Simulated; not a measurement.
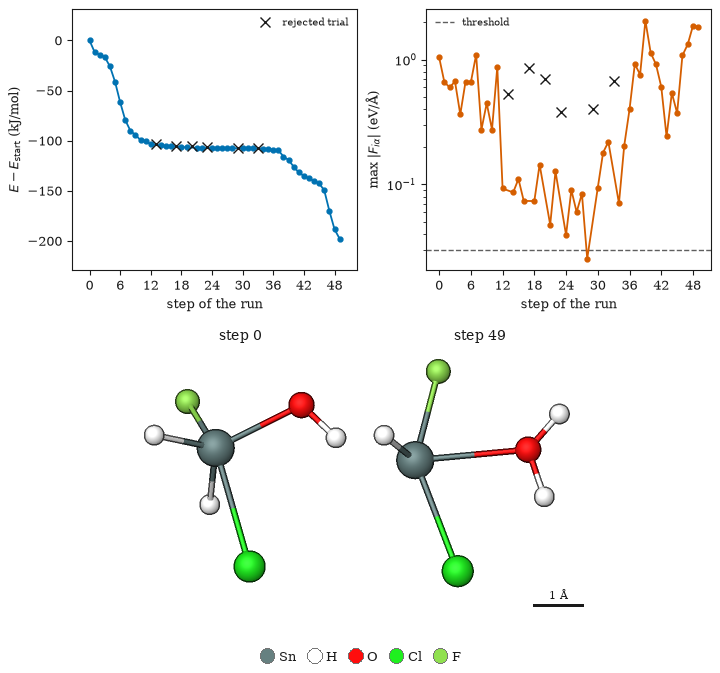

First and last geometry of a relaxation of SnH₃OClF (multiplicity 2), with the history of the run. A ball-and-stick model, seen at a tilt.

The run was meant to prepare an end point of a later path (reaction) calculation, from a guessed geometry; whether the relaxed structure still is that end point isn't judged here.

All numbers below come from UKS PBE0-D4/def2-SVP. Set-up: collinear spin; force threshold 0.03 eV/Å; at most 50 steps.

What do the curves and the structures tell?

Answer. The relaxation stopped without meeting its thresholds, so the last structure isn't shown to be converged. It used up its limit of 50 steps. After 43 accepted moves (49 points after the start) the energy has fallen by 197.7 kJ/mol. Largest force component: 1 eV/Å at the start, 1.8 eV/Å at the end. The line search rejected the trial steps at points 13, 17, 20, 23, 29, 33 of the run, counted from 0. The forces were under the threshold at step 28 (counted from 0), but the run went on from there. An H atom moves most after the best rigid fit: 2.41 Å. By element the largest moves are H 2.41 Å, O 1.07 Å, Sn 0.90 Å, F 0.80 Å, Cl 0.66 Å. Near-neighbour distances that change, for instance: H–O 3.222 → 1.030 Å, H–Sn 1.770 → 2.727 Å, O–Sn 1.961 → 2.283 Å, Cl–Sn 2.495 → 2.431 Å. New bonds form, among them: H–O (3.22 → 1.03 Å). Bonds break, among them: H–Sn (1.77 → 2.73 Å). Bond angles that change, for instance: O–Sn–F 102.1° → 74.0°, O–Sn–Cl 98.7° → 73.7°, Sn–O–H 111.3° → 134.3°. Cost: 92 s on 4 threads of Arm Neoverse V2 (shared host), peak memory 0.27 GiB.

```json
{"step": "0", "E − E(0), kJ/mol": "0.00", "largest force component, eV/Å": "1.0470", "note": ""}
{"step": "1", "E − E(0), kJ/mol": "-11.64", "largest force component, eV/Å": "0.6592", "note": ""}
{"step": "2", "E − E(0), kJ/mol": "-14.09", "largest force component, eV/Å": "0.6006", "note": ""}
{"step": "3", "E − E(0), kJ/mol": "-16.63", "largest force component, eV/Å": "0.6691", "note": ""}
{"step": "4", "E − E(0), kJ/mol": "-25.93", "largest force component, eV/Å": "0.3643", "note": ""}
{"step": "5", "E − E(0), kJ/mol": "-41.21", "largest force component, eV/Å": "0.6684", "note": ""}
{"step": "6", "E − E(0), kJ/mol": "-61.61", "largest force component, eV/Å": "0.6599", "note": ""}
{"step": "7", "E − E(0), kJ/mol": "-79.40", "largest force component, eV/Å": "1.0975", "note": ""}
{"step": "8", "E − E(0), kJ/mol": "-89.96", "largest force component, eV/Å": "0.2752", "note": ""}
{"step": "9", "E − E(0), kJ/mol": "-94.43", "largest force component, eV/Å": "0.4476", "note": ""}
{"step": "10", "E − E(0), kJ/mol": "-99.26", "largest force component, eV/Å": "0.2757", "note": ""}
{"step": "12", "E − E(0), kJ/mol": "-103.63", "largest force component, eV/Å": "0.0927", "note": ""}
{"step": "14", "E − E(0), kJ/mol": "-104.57", "largest force component, eV/Å": "0.0862", "note": ""}
{"step": "16", "E − E(0), kJ/mol": "-105.52", "largest force component, eV/Å": "0.0738", "note": ""}
{"step": "18", "E − E(0), kJ/mol": "-106.19", "largest force component, eV/Å": "0.0735", "note": ""}
{"step": "20", "E − E(0), kJ/mol": "-105.28", "largest force component, eV/Å": "0.6942", "note": "rejected"}
{"step": "22", "E − E(0), kJ/mol": "-107.14", "largest force component, eV/Å": "0.1272", "note": ""}
{"step": "24", "E − E(0), kJ/mol": "-107.28", "largest force component, eV/Å": "0.0393", "note": ""}
{"step": "26", "E − E(0), kJ/mol": "-107.37", "largest force component, eV/Å": "0.0601", "note": ""}
{"step": "28", "E − E(0), kJ/mol": "-107.45", "largest force component, eV/Å": "0.0254", "note": ""}
{"step": "31", "E − E(0), kJ/mol": "-107.51", "largest force component, eV/Å": "0.1801", "note": ""}
{"step": "33", "E − E(0), kJ/mol": "-107.43", "largest force component, eV/Å": "0.6729", "note": "rejected"}
{"step": "35", "E − E(0), kJ/mol": "-108.10", "largest force component, eV/Å": "0.2051", "note": ""}
{"step": "37", "E − E(0), kJ/mol": "-109.58", "largest force component, eV/Å": "0.9226", "note": ""}
{"step": "39", "E − E(0), kJ/mol": "-119.20", "largest force component, eV/Å": "2.0572", "note": ""}
{"step": "41", "E − E(0), kJ/mol": "-131.59", "largest force component, eV/Å": "0.9173", "note": ""}
{"step": "43", "E − E(0), kJ/mol": "-137.52", "largest force component, eV/Å": "0.2423", "note": ""}
{"step": "45", "E − E(0), kJ/mol": "-142.54", "largest force component, eV/Å": "0.3729", "note": ""}
{"step": "47", "E − E(0), kJ/mol": "-170.16", "largest force component, eV/Å": "1.3263", "note": ""}
{"step": "49", "E − E(0), kJ/mol": "-197.74", "largest force component, eV/Å": "1.8384", "note": ""}
```
